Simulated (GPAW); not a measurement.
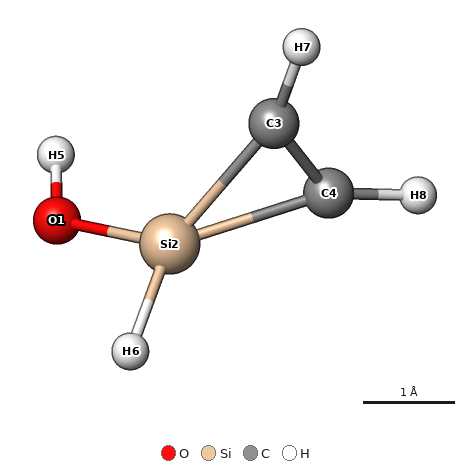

**Figure 1.** The structure (ball-and-stick view, seen at a tilt; atoms are numbered from 1 in the order of the input). Bond lengths as drawn: C–C 1.34 Å, C–H 1.08 Å, C–Si 1.86 Å, H–O 0.95 Å, H–Si 1.44 Å and O–Si 1.63 Å.

**C2H4OSi: property calculation**

- system: C2H4OSi
- method: RPBE/dzp, scalar-relativistic datasets (GPAW 26.7.0)

The geometry comes from this level: GFN2-xTB.

The input (sp.py)
```python
import numpy as np
from ase import Atoms
from ase.units import Debye
from gpaw import GPAW

# Atomic positions
atoms = Atoms('OSiCCHHHH',
    positions=[[ -0.430300,   1.673900,  -0.989550],
               [  0.262860,   0.732550,   0.142540],
               [  0.599440,  -1.085730,  -0.056900],
               [ -0.447020,  -0.871510,   0.759730],
               [ -1.026950,   1.330660,  -1.648720],
               [  1.040850,   1.689570,   0.885490],
               [  1.112510,  -1.963190,  -0.415810],
               [ -1.111380,  -1.506240,   1.323230]])
atoms.center(vacuum=4.5)

# Calculator
calculator = GPAW(mode='lcao', basis='dzp', h=0.2, xc='RPBE', maxiter=100, txt='-')
atoms.calc = calculator

energy = atoms.get_potential_energy()
print(f'Energy = {energy:.5f} eV')
forces = atoms.get_forces()
print('Forces (eV/Ang)')
for symbol, f in zip(atoms.symbols, forces):
    print(f'{symbol:2} {f[0]:9.4f} {f[1]:9.4f} {f[2]:9.4f}')
dipole = atoms.get_dipole_moment() / Debye
print(f'Dipole = {np.linalg.norm(dipole):.3f} D')
homo, lumo = calculator.get_homo_lumo()
print(f'HOMO                    {homo:.3f} eV')
print(f'LUMO                    {lumo:.3f} eV')
print(f'Gap: {lumo - homo:.3f} eV')
```

Run on 1 thread of AMD EPYC (Zen 3), 12 GiB of memory available, shared host.

Launched with:
```bash
python sp.py > sp.log
```

The program's output
```
__  _  _
 | _ |_)|_||  |
 |__||  | ||/\| - 26.7.0

units:  Angstrom and eV
cores:  1
OpenMP: False

Versions:
  Python: 3.12.14
  ASE:    3.29.0
  Numpy:  2.5.5
  Scipy:  1.18.1
  Libxc:  7.0.0

        _gpaw.cpython-312-x86_64-linux-gnu.so

Input parameters:
  mode=LCAO(),
  basis={'default': 'dzp'},
  h=0.2,
  maxiter=100,
  xc=XC(name='RPBE')
         .---------------------------.
        /|                           |
       / |                           |
      /  |                           |
     /   |                           |
    /    |                           |
   /     |                           |
  /      |                           |
 *       |                           |
 |       |             H             |
 |       |                           |
 |       |     H C OSi               |
 |       |       H  C                |
 |       |           H               |
 |       |                           |
 |       .---------------------------.
 |      /                           /
 |     /                           /
 |    /                           /
 |   /                           /
 |  /                           /
 | /                           /
 |/                           /
 *---------------------------*

Atoms  # Å, Bohr magnetons
|   | symbol |        x |        y |        z |    initial magnetic moments |
|---|--------|----------|----------|----------|-----------------------------|
| 0 |      O | 5.181080 | 8.137090 | 5.159170 | ( 0.0000,  0.0000,  0.0000) |
| 1 |     Si | 5.874240 | 7.195740 | 6.291260 | ( 0.0000,  0.0000,  0.0000) |
| 2 |      C | 6.210820 | 5.377460 | 6.091820 | ( 0.0000,  0.0000,  0.0000) |
| 3 |      C | 5.164360 | 5.591680 | 6.908450 | ( 0.0000,  0.0000,  0.0000) |
| 4 |      H | 4.584430 | 7.793850 | 4.500000 | ( 0.0000,  0.0000,  0.0000) |
| 5 |      H | 6.652230 | 8.152760 | 7.034210 | ( 0.0000,  0.0000,  0.0000) |
| 6 |      H | 6.723890 | 4.500000 | 5.732910 | ( 0.0000,  0.0000,  0.0000) |
| 7 |      H | 4.500000 | 4.956950 | 7.471950 | ( 0.0000,  0.0000,  0.0000) |

Unit cell  # Å
| periodic |         x |         y |         z |   lengths |    angles |
|----------|-----------|-----------|-----------|-----------|-----------|
|       no | 11.223890 |  0.000000 |  0.000000 | 11.223890 | 90.000000 |
|       no |  0.000000 | 12.652760 |  0.000000 | 12.652760 | 90.000000 |
|       no |  0.000000 |  0.000000 | 11.971950 | 11.971950 | 90.000000 |

Number of symmetries: 1
Symmetry operations  # r_c * U_cc + t_c -> r_c
|   | kind |            matrix            |
|---|------|------------------------------|
| 0 |  E   |  1, 0, 0,  0, 1, 0,  0, 0, 1 |

BZ-sampling:
  Number of BZ points: 1
  Number of IBZ points: 1

  Monkhorst-Pack size: [1, 1, 1]
  Monkhorst-Pack shift: [0, 0, 0]

K-points  # in reciprocal-cell coordinates
|   |                                coordinates |     weight |
|---|--------------------------------------------|------------|
| 0 | (  0.00000000,   0.00000000,   0.00000000) | 1.00000000 |

basis functions: 72
Spin-components: 1 (collinear spins)
Bands:           18
Projectors:      32
Spin-degeneracy: 2
Datatype:        <class 'float'>

  Storage: CPU
  Wave functions: 10_368 bytes (10_368 per core)

Parallelization:
  kpt:    1
  domain: 1
  band:   1

Density:
  Valence electrons: 22.0
  Components: 1
  Grid points: [56 64 60]
  Charge: 0.0  # |e|

Potential:
  Grid points: [56 64 60]

species:
  O:
    name:    Oxygen
    Z:       8.0
    valence: 6
    core:    2
    charge:  0.0  # [|e|]
    file:    O.RPBE.gz
    compensation charges:
      type: gauss
      rc: 0.21  # [Å]
      lmax: 2
    cutoffs:
      filter: 1.17  # [Å]
      core: 0.83  # [Å]
    projectors
    | kind |    occ | energy [eV] | rcut [Å] |
    |------|--------|-------------|----------|
    |   2s |  2.000 |     -24.041 |    0.688 |
    |   2p |  4.000 |      -8.984 |    0.598 |
    |    s |        |       3.170 |    0.688 |
    |    p |        |      18.228 |    0.598 |
    |    d |        |       0.000 |    0.619 |

    LCAO basis set for O:
      Name: dzp
      File: O.dzp.basis.gz
      Number of radial functions: 5
      Number of spherical harmonics: 13
        l=0, rc=4.3438 Bohr: 2s-sz confined orbital
        l=1, rc=5.3906 Bohr: 2p-sz confined orbital
        l=0, rc=2.2969 Bohr: 2s-dz split-valence wave
        l=1, rc=2.8906 Bohr: 2p-dz split-valence wave
        l=2, rc=5.3906 Bohr: d-type Gaussian polarization
      Number of RI-basis functions 0

  Si:
    name:    Silicon
    Z:       14.0
    valence: 4
    core:    10
    charge:  0.0  # [|e|]
    file:    Si.RPBE.gz
    compensation charges:
      type: gauss
      rc: 0.33  # [Å]
      lmax: 2
    cutoffs:
      filter: 1.86  # [Å]
      core: 2.06  # [Å]
    projectors
    | kind |    occ | energy [eV] | rcut [Å] |
    |------|--------|-------------|----------|
    |   3s |  2.000 |     -10.793 |    1.058 |
    |   3p |  2.000 |      -4.075 |    1.058 |
    |    s |        |      16.418 |    1.058 |
    |    p |        |      23.136 |    1.058 |
    |    d |        |       0.000 |    1.058 |

    LCAO basis set for Si:
      Name: dzp
      File: Si.dzp.basis.gz
      Number of radial functions: 5
      Number of spherical harmonics: 13
        l=0, rc=6.8594 Bohr: 3s-sz confined orbital
        l=1, rc=9.0625 Bohr: 3p-sz confined orbital
        l=0, rc=3.8906 Bohr: 3s-dz split-valence wave
        l=1, rc=5.2344 Bohr: 3p-dz split-valence wave
        l=2, rc=9.0625 Bohr: d-type Gaussian polarization
      Number of RI-basis functions 0

  C:
    name:    Carbon
    Z:       6.0
    valence: 4
    core:    2
    charge:  0.0  # [|e|]
    file:    C.RPBE.gz
    compensation charges:
      type: gauss
      rc: 0.20  # [Å]
      lmax: 2
    cutoffs:
      filter: 1.14  # [Å]
      core: 1.14  # [Å]
    projectors
    | kind |    occ | energy [eV] | rcut [Å] |
    |------|--------|-------------|----------|
    |   2s |  2.000 |     -13.815 |    0.635 |
    |   2p |  2.000 |      -5.254 |    0.635 |
    |    s |        |      13.396 |    0.635 |
    |    p |        |      21.957 |    0.635 |
    |    d |        |       0.000 |    0.635 |

    LCAO basis set for C:
      Name: dzp
      File: C.dzp.basis.gz
      Number of radial functions: 5
      Number of spherical harmonics: 13
        l=0, rc=5.5469 Bohr: 2s-sz confined orbital
        l=1, rc=6.6719 Bohr: 2p-sz confined orbital
        l=0, rc=3.0312 Bohr: 2s-dz split-valence wave
        l=1, rc=3.7500 Bohr: 2p-dz split-valence wave
        l=2, rc=6.6719 Bohr: d-type Gaussian polarization
      Number of RI-basis functions 0

  H:
    name:    Hydrogen
    Z:       1.0
    valence: 1
    core:    0
    charge:  0.0  # [|e|]
    file:    H.RPBE.gz
    compensation charges:
      type: gauss
      rc: 0.15  # [Å]
      lmax: 2
    cutoffs:
      filter: 0.85  # [Å]
      core: 0.53  # [Å]
    projectors
    | kind |    occ | energy [eV] | rcut [Å] |
    |------|--------|-------------|----------|
    |   1s |  1.000 |      -6.572 |    0.476 |
    |    s |        |      20.639 |    0.476 |
    |    p |        |       0.000 |    0.476 |

    LCAO basis set for H:
      Name: dzp
      File: H.dzp.basis.gz
      Number of radial functions: 3
      Number of spherical harmonics: 5
        l=0, rc=6.4219 Bohr: 1s-sz confined orbital
        l=0, rc=3.6094 Bohr: 1s-dz split-valence wave
        l=1, rc=6.4219 Bohr: p-type Gaussian polarization
      Number of RI-basis functions 0

Reference energy: -12042.096290  # eV

eigensolver:
  <gpaw.new.lcao.eigensolver.LCAOEigensolver object at 0x7bd18cb9bf20>
density mixing:
  MSR1-Mixer
  Pratt-step length: 0.05
  Maximum mixing coefficient: 0.75
  Old densities: 10
  SVD Regularization: 0.005
  Good broyden scale: 1.0
  Trust region scale: 1.0
  Backstep threshold: 4.0
  History deletion threshold: 6.0
  Fourier metric: weight=20.0, sigma=0.015

occupation numbers:
  # Zero width

FastPoissonSolver using
    Stencil: 6*3+1=19 point O(h^6) finite-difference Laplacian
    FFT axes: []
    FST axes: [np.int64(0), np.int64(2), np.int64(1)]

xc functional:
  name: RPBE with 2 nearest neighbor stencil
interpolation: tri-quintic # 5. degree polynomial

         .---------------------------.
        /|                           |
       / |                           |
      /  |                           |
     /   |                           |
    /    |                           |
   /     |                           |
  /      |                           |
 *       |                           |
 |       |             H             |
 |       |                           |
 |       |     H C OSi               |
 |       |       H  C                |
 |       |           H               |
 |       |                           |
 |       .---------------------------.
 |      /                           /
 |     /                           /
 |    /                           /
 |   /                           /
 |  /                           /
 | /                           /
 |/                           /
 *---------------------------*

Atoms  # Å, Bohr magnetons
|   | symbol |        x |        y |        z |    initial magnetic moments |
|---|--------|----------|----------|----------|-----------------------------|
| 0 |      O | 5.181080 | 8.137090 | 5.159170 | ( 0.0000,  0.0000,  0.0000) |
| 1 |     Si | 5.874240 | 7.195740 | 6.291260 | ( 0.0000,  0.0000,  0.0000) |
| 2 |      C | 6.210820 | 5.377460 | 6.091820 | ( 0.0000,  0.0000,  0.0000) |
| 3 |      C | 5.164360 | 5.591680 | 6.908450 | ( 0.0000,  0.0000,  0.0000) |
| 4 |      H | 4.584430 | 7.793850 | 4.500000 | ( 0.0000,  0.0000,  0.0000) |
| 5 |      H | 6.652230 | 8.152760 | 7.034210 | ( 0.0000,  0.0000,  0.0000) |
| 6 |      H | 6.723890 | 4.500000 | 5.732910 | ( 0.0000,  0.0000,  0.0000) |
| 7 |      H | 4.500000 | 4.956950 | 7.471950 | ( 0.0000,  0.0000,  0.0000) |

Unit cell  # Å
| periodic |         x |         y |         z |   lengths |    angles |
|----------|-----------|-----------|-----------|-----------|-----------|
|       no | 11.223890 |  0.000000 |  0.000000 | 11.223890 | 90.000000 |
|       no |  0.000000 | 12.652760 |  0.000000 | 12.652760 | 90.000000 |
|       no |  0.000000 |  0.000000 | 11.971950 | 11.971950 | 90.000000 |

Number of symmetries: 1
Symmetry operations  # r_c * U_cc + t_c -> r_c
|   | kind |            matrix            |
|---|------|------------------------------|
| 0 |  E   |  1, 0, 0,  0, 1, 0,  0, 0, 1 |

BZ-sampling:
  Number of BZ points: 1
  Number of IBZ points: 1

  Monkhorst-Pack size: [1, 1, 1]
  Monkhorst-Pack shift: [0, 0, 0]

K-points  # in reciprocal-cell coordinates
|   |                                coordinates |     weight |
|---|--------------------------------------------|------------|
| 0 | (  0.00000000,   0.00000000,   0.00000000) | 1.00000000 |

basis functions: 72
Spin-components: 1 (collinear spins)
Bands:           18
Projectors:      32
Spin-degeneracy: 2
Datatype:        <class 'float'>

  Storage: CPU
  Wave functions: 10_368 bytes (10_368 per core)

Parallelization:
  kpt:    1
  domain: 1
  band:   1

Density:
  Valence electrons: 22.0
  Components: 1
  Grid points: [56 64 60]
  Charge: 0.0  # |e|

Potential:
  Grid points: [56 64 60]

species:
  O:
    name:    Oxygen
    Z:       8.0
    valence: 6
    core:    2
    charge:  0.0  # [|e|]
    file:    O.RPBE.gz
    compensation charges:
      type: gauss
      rc: 0.21  # [Å]
      lmax: 2
    cutoffs:
      filter: 1.17  # [Å]
      core: 0.83  # [Å]
    projectors
    | kind |    occ | energy [eV] | rcut [Å] |
    |------|--------|-------------|----------|
    |   2s |  2.000 |     -24.041 |    0.688 |
    |   2p |  4.000 |      -8.984 |    0.598 |
    |    s |        |       3.170 |    0.688 |
    |    p |        |      18.228 |    0.598 |
    |    d |        |       0.000 |    0.619 |

    LCAO basis set for O:
      Name: dzp
      File: O.dzp.basis.gz
      Number of radial functions: 5
      Number of spherical harmonics: 13
        l=0, rc=4.3438 Bohr: 2s-sz confined orbital
        l=1, rc=5.3906 Bohr: 2p-sz confined orbital
        l=0, rc=2.2969 Bohr: 2s-dz split-valence wave
        l=1, rc=2.8906 Bohr: 2p-dz split-valence wave
        l=2, rc=5.3906 Bohr: d-type Gaussian polarization
      Number of RI-basis functions 0

  Si:
    name:    Silicon
    Z:       14.0
    valence: 4
    core:    10
    charge:  0.0  # [|e|]
    file:    Si.RPBE.gz
    compensation charges:
      type: gauss
      rc: 0.33  # [Å]
      lmax: 2
    cutoffs:
      filter: 1.86  # [Å]
      core: 2.06  # [Å]
    projectors
    | kind |    occ | energy [eV] | rcut [Å] |
    |------|--------|-------------|----------|
    |   3s |  2.000 |     -10.793 |    1.058 |
    |   3p |  2.000 |      -4.075 |    1.058 |
    |    s |        |      16.418 |    1.058 |
    |    p |        |      23.136 |    1.058 |
    |    d |        |       0.000 |    1.058 |

    LCAO basis set for Si:
      Name: dzp
      File: Si.dzp.basis.gz
      Number of radial functions: 5
      Number of spherical harmonics: 13
        l=0, rc=6.8594 Bohr: 3s-sz confined orbital
        l=1, rc=9.0625 Bohr: 3p-sz confined orbital
        l=0, rc=3.8906 Bohr: 3s-dz split-valence wave
        l=1, rc=5.2344 Bohr: 3p-dz split-valence wave
        l=2, rc=9.0625 Bohr: d-type Gaussian polarization
      Number of RI-basis functions 0

  C:
    name:    Carbon
    Z:       6.0
    valence: 4
    core:    2
    charge:  0.0  # [|e|]
    file:    C.RPBE.gz
    compensation charges:
      type: gauss
      rc: 0.20  # [Å]
      lmax: 2
    cutoffs:
      filter: 1.14  # [Å]
      core: 1.14  # [Å]
    projectors
    | kind |    occ | energy [eV] | rcut [Å] |
    |------|--------|-------------|----------|
    |   2s |  2.000 |     -13.815 |    0.635 |
    |   2p |  2.000 |      -5.254 |    0.635 |
    |    s |        |      13.396 |    0.635 |
    |    p |        |      21.957 |    0.635 |
    |    d |        |       0.000 |    0.635 |

    LCAO basis set for C:
      Name: dzp
      File: C.dzp.basis.gz
      Number of radial functions: 5
      Number of spherical harmonics: 13
        l=0, rc=5.5469 Bohr: 2s-sz confined orbital
        l=1, rc=6.6719 Bohr: 2p-sz confined orbital
        l=0, rc=3.0312 Bohr: 2s-dz split-valence wave
        l=1, rc=3.7500 Bohr: 2p-dz split-valence wave
        l=2, rc=6.6719 Bohr: d-type Gaussian polarization
      Number of RI-basis functions 0

  H:
    name:    Hydrogen
    Z:       1.0
    valence: 1
    core:    0
    charge:  0.0  # [|e|]
    file:    H.RPBE.gz
    compensation charges:
      type: gauss
      rc: 0.15  # [Å]
      lmax: 2
    cutoffs:
      filter: 0.85  # [Å]
      core: 0.53  # [Å]
    projectors
    | kind |    occ | energy [eV] | rcut [Å] |
    |------|--------|-------------|----------|
    |   1s |  1.000 |      -6.572 |    0.476 |
    |    s |        |      20.639 |    0.476 |
    |    p |        |       0.000 |    0.476 |

    LCAO basis set for H:
      Name: dzp
      File: H.dzp.basis.gz
      Number of radial functions: 3
      Number of spherical harmonics: 5
        l=0, rc=6.4219 Bohr: 1s-sz confined orbital
        l=0, rc=3.6094 Bohr: 1s-dz split-valence wave
        l=1, rc=6.4219 Bohr: p-type Gaussian polarization
      Number of RI-basis functions 0

Reference energy: -12042.096290  # eV

eigensolver:
  <gpaw.new.lcao.eigensolver.LCAOEigensolver object at 0x7bd18ca83f20>
density mixing:
  MSR1-Mixer
  Pratt-step length: 0.05
  Maximum mixing coefficient: 0.75
  Old densities: 10
  SVD Regularization: 0.005
  Good broyden scale: 1.0
  Trust region scale: 1.0
  Backstep threshold: 4.0
  History deletion threshold: 6.0
  Fourier metric: weight=20.0, sigma=0.015

occupation numbers:
  # Zero width

FastPoissonSolver using
    Stencil: 6*3+1=19 point O(h^6) finite-difference Laplacian
    FFT axes: []
    FST axes: [np.int64(0), np.int64(2), np.int64(1)]

xc functional:
  name: RPBE with 2 nearest neighbor stencil
interpolation: tri-quintic # 5. degree polynomial

Initialization done in: 5.118 s

convergence criteria:
- Maximum [total energy] change in last 3 cyles: 0.0005 eV / valence electron
- Maximum integral of absolute [dens]ity change: 0.0001 electrons / valence electron
- Maximum integral of absolute [eigenst]ate change: 4e-08 eV^2 / valence electron
maximum number of iterations: 100

SCF iterations
|iter     |     time |      energy | eigst |  dens |
|---------|----------|-------------|-------|-------|
|iter:   1| 00:00:05 |  -42.408839 |      c|       |
|iter:   2| 00:00:06 |  -41.807542 |      c| -0.68 |
|iter:   3| 00:00:07 |  -39.650089 |      c| -0.72 |
|iter:   4| 00:00:07 |  -39.626166 |      c| -1.34 |
|iter:   5| 00:00:08 |  -39.622269 |      c| -1.75 |
|iter:   6| 00:00:09 |  -39.622257c|      c| -2.53 |
|iter:   7| 00:00:10 |  -39.622235c|      c| -3.03 |
|iter:   8| 00:00:10 |  -39.622233c|      c| -3.47 |
|iter:   9| 00:00:11 |  -39.622233c|      c| -4.13c|

Converged in 9 steps
SCF loop duration: 6.016 s (0.668 s/step)
Energy contributions relative to reference atoms: (reference = -12042.096290)

Energy contributions:
  Kinetic:          38.795129
  Coulomb:         -39.039727
  Zero:              0.497951
  External:          0.000000
  Xc:              -39.875586
  Entropy:           0.000000
  Spinorbit:         0.000000
  ----------------------------
  Free energy:     -39.622233
  Extrapolated:    -39.622233

dipole moment: (-0.139890, -0.160685, -0.131873)  # |e|*Ang

Fermi level: -3.156
Eigenvalues  # (at kpt = [0.000, 0.000, 0.000])
| band index |      eig [eV] | occ [0-2] |
|------------|---------------|-----------|
|          0 |       -25.165 |     2.000 |
|        ... |               |           |
|          3 |       -13.297 |     2.000 |
|          4 |       -12.168 |     2.000 |
|          5 |        -9.913 |     2.000 |
|          6 |        -9.133 |     2.000 |
|          7 |        -8.209 |     2.000 |
|          8 |        -7.434 |     2.000 |
|          9 |        -7.019 |     2.000 |
|         10 |        -5.522 |     2.000 |
|         11 |        -0.789 |     0.000 |
|         12 |         0.610 |     0.000 |
|         13 |         0.723 |     0.000 |
|         14 |         1.531 |     0.000 |
|         15 |         2.872 |     0.000 |
|         16 |         2.902 |     0.000 |
|         17 |         3.895 |     0.000 |

Gap: 4.733 eV
Transition (v -> c):
  (s=0, k=0, n=10, [0.00, 0.00, 0.00]) -> (s=0, k=0, n=11, [0.00, 0.00, 0.00])
No difference between direct/indirect transitions
vacuum-level: 0.000  # V
Energy = -39.62223 eV

Forces  # eV/Ang
|        x |        y |        z |
|----------|----------|----------|
|  0.24641 |  1.73021 | -0.18105 |  # O    0
| -0.22615 | -2.73468 |  0.42397 |  # Si   1
|  0.67102 |  1.38071 | -0.39326 |  # C    2
| -0.15611 |  1.57470 |  0.25399 |  # C    3
| -0.86553 | -0.70877 | -0.90191 |  # H    4
|  0.62576 |  0.50409 |  0.67690 |  # H    5
|  0.52439 | -1.03109 | -0.41888 |  # H    6
| -0.75872 | -0.77106 |  0.59140 |  # H    7

Force computation time: 0.290  # s
Forces (eV/Ang)
O     0.2464    1.7302   -0.1811
Si   -0.2261   -2.7347    0.4240
C     0.6710    1.3807   -0.3933
C    -0.1561    1.5747    0.2540
H    -0.8655   -0.7088   -0.9019
H     0.6258    0.5041    0.6769
H     0.5244   -1.0311   -0.4189
H    -0.7587   -0.7711    0.5914
Dipole = 1.203 D
HOMO                    -5.522 eV
LUMO                    -0.789 eV
Gap: 4.733 eV
```

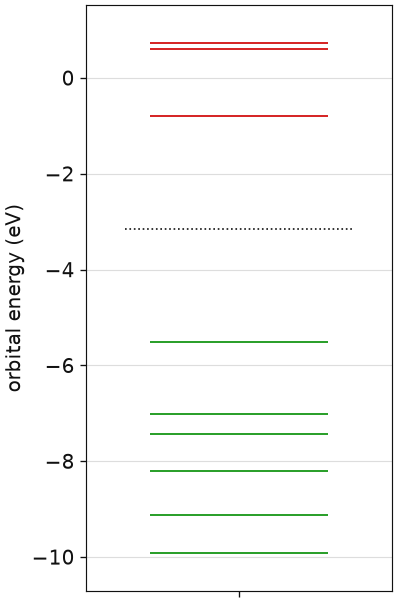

**Figure 2.** Orbital energies near the frontier; the dotted line parts filled from empty levels, and levels within 0.02 eV of each other stand side by side. Highest filled −5.52 eV, lowest empty −0.79 eV, 4.73 eV apart.

Results in brief

| quantity | value |
| --- | --- |
| outcome | converged |
| energy relative to the program's reference atoms | −39.6222 eV |
| basis functions | 72 |
| largest force | 2.777 eV/Å |
| HOMO | −5.52 eV |
| LUMO | −0.79 eV |
| dipole moment | 1.20 D |
| wall time | 12 s |
| peak memory | 0.54 GiB |
